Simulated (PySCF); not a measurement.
**Run report: BSi₂NH₉ (charge −1), NMR shielding calculation**

System: BSi₂NH₉, charge −1, SMILES [BH3-]N([SiH3])[SiH3].
Method: GIAO PBE0/pcSseg-1 NMR shielding, non-relativistic, gas phase (PySCF 2.14.0).

The geometry comes from this level: GFN2-xTB, MD frame at 250 fs, 400 K. It belongs to a series of runs on one base structure; here: MD frame at 250 fs, 400 K. Figures and captions count atoms from 1; the log counts them from 0 in places.

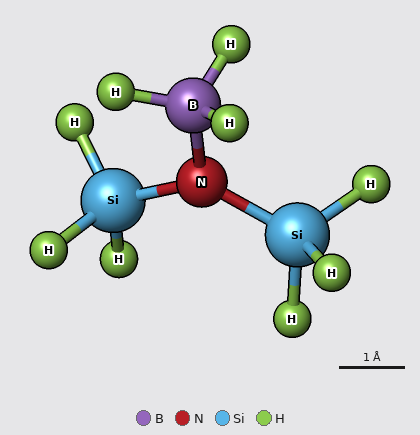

Figure 1. The structure (ball-and-stick view, seen at a tilt).

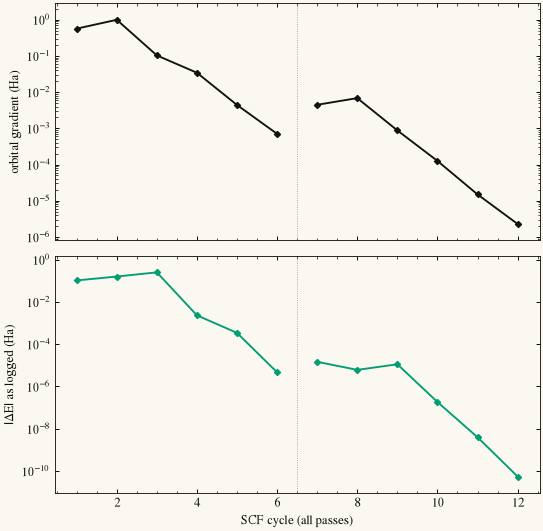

Figure 2. Convergence of the self-consistent field: orbital gradient and size of the energy change against the SCF cycle. The dotted line marks the change from a coarse to the final integration grid. The first 6 cycles use a coarse grid, the final grid takes over at cycle 7, and the field converges after 12 cycles in all.

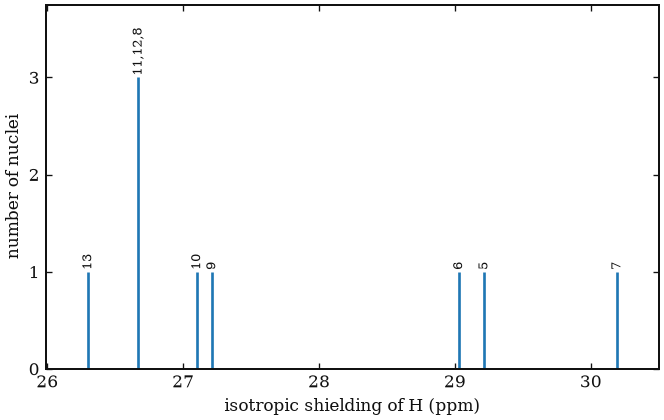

Figure 3. Isotropic shieldings of the hydrogen nuclei in this fixed geometry, labelled by atom number; shielding grows to the right, so chemical shift grows to the left. The least shielded is H13 (26.3 ppm), the most shielded H7 (30.2 ppm).

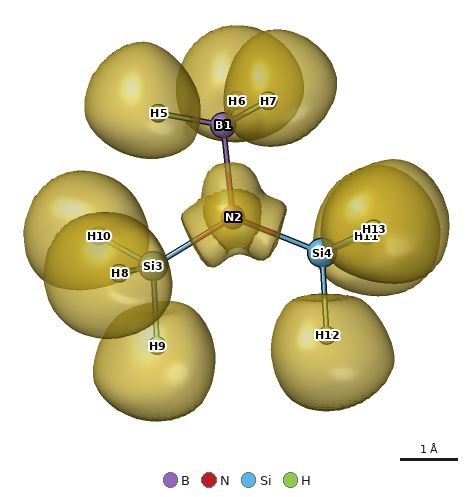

Figure 4. Isosurface of the ELF at 0.75 (yellow), seen at a tilt. Only the valence region is drawn (cores and ρ < 0.01 e/Å³ removed). Values along some short contacts: B–N (1.66 Å): the ELF peaks at about 0.90 between the atoms (a shared but strongly polarised pair).

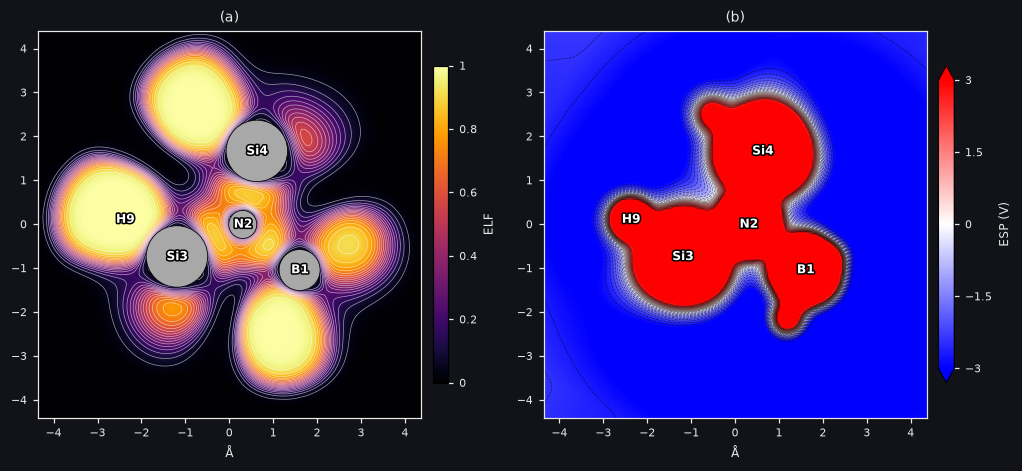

Figure 5. (a) electron localisation function; (b) electrostatic potential on the plane of atoms B1, N2 and Si4. Grey discs, where drawn, cover atomic cores. Si–H (1.46 Å): the ELF climbs to about 1 towards the hydrogen, as it does in any bond to H.

These pictures come from the run below.

The input
```
{"job": {"kind": "nmr", "xc": "PBE0", "basis": "pcSseg-1", "pop": false}, "charge": -1, "multiplicity": 1}
B     -0.096300     1.448800     0.878600
N     -0.455500    -0.067200     0.308000
Si     0.836400    -0.921700    -0.307700
Si    -2.084500    -0.569600     0.352200
H      1.010900     1.769500     0.438000
H     -0.111700     1.290200     2.103700
H     -0.924300     2.215500     0.620700
H      1.217100    -0.387000    -1.666700
H      0.628100    -2.319200    -0.674100
H      1.994700    -0.973800     0.597800
H     -2.639300    -0.889400     1.724500
H     -2.396500    -1.726200    -0.545400
H     -3.095000     0.424000    -0.293700
```

The first line tells a small driver script what to run in PySCF; the rest is the geometry in Å.

Launch command:
```bash
OMP_NUM_THREADS=1 python <driver script> task.json out
```

Log
```
coarse grid: 10976 points
cycle   1  E = -663.5622869346  dE = -1.041e-01  |g| = 5.642e-01  |ddm| = 3.065e+00
cycle   2  E = -663.4032924183  dE =  1.590e-01  |g| = 9.905e-01  |ddm| = 2.200e+00
cycle   3  E = -663.6541228300  dE = -2.508e-01  |g| = 1.029e-01  |ddm| = 1.486e+00
cycle   4  E = -663.6564441765  dE = -2.321e-03  |g| = 3.422e-02  |ddm| = 1.099e-01
cycle   5  E = -663.6567872634  dE = -3.431e-04  |g| = 4.406e-03  |ddm| = 3.729e-02
cycle   6  E = -663.6567919385  dE = -4.675e-06  |g| = 7.039e-04  |ddm| = 6.069e-03
final grid: 94400 points
cycle   7  E = -663.6772526835  dE = -1.467e-05  |g| = 4.466e-03  |ddm| = 1.729e-02
cycle   8  E = -663.6772465832  dE =  6.100e-06  |g| = 6.819e-03  |ddm| = 1.211e-02
cycle   9  E = -663.6772577932  dE = -1.121e-05  |g| = 8.749e-04  |ddm| = 7.482e-03
cycle  10  E = -663.6772579774  dE = -1.842e-07  |g| = 1.259e-04  |ddm| = 8.383e-04
cycle  11  E = -663.6772579814  dE = -3.958e-09  |g| = 1.497e-05  |ddm| = 1.425e-04
cycle  12  E = -663.6772579814  dE = -5.480e-11  |g| = 2.290e-06  |ddm| = 2.581e-05
converged SCF energy = -663.6772579814

GIAO shielding tensors (ppm)
atom      isotropic    diamagn.    paramagn.     s11        s22        s33       span
  0 B      123.624     184.597     -60.973    102.359    114.287    154.227     51.868
  1 N      287.413     323.353     -35.941    256.923    297.402    307.913     50.990
  2 Si     422.777     879.381    -456.604    361.328    381.820    525.183    163.854
  3 Si     418.303     877.861    -459.558    348.672    375.018    531.219    182.546
  4 H       29.214      29.651      -0.437     26.220     27.316     34.105      7.885
  5 H       29.028      29.474      -0.446     25.651     26.855     34.577      8.926
  6 H       30.192      31.144      -0.952     27.464     28.459     34.653      7.189
  7 H       26.704      29.639      -2.936     23.072     24.539     32.499      9.427
  8 H       27.211      30.541      -3.330     24.004     25.684     31.945      7.941
  9 H       27.099      29.788      -2.689     23.912     24.672     32.715      8.803
 10 H       26.629      28.230      -1.600     23.182     24.269     32.436      9.254
 11 H       26.673      29.171      -2.498     23.406     25.173     31.441      8.035
 12 H       26.298      28.185      -1.887     23.530     24.299     31.065      7.535
```

Results in brief

```tsv
quantity	value
outcome	converged
total energy	−663.677258 hartree
HOMO	−1.79 eV
LUMO	4.74 eV
isotropic shielding, B	123.6 ppm
isotropic shielding, N	287.4 ppm
isotropic shielding, Si	418.3 to 422.8 ppm
isotropic shielding, H	26.3 to 30.2 ppm
hardware	1 CPU thread, shared host
wall time	36 s
peak memory	0.59 GiB
```

Hardware: one thread of Intel Xeon at 2.5 GHz. The machine was shared with other jobs.
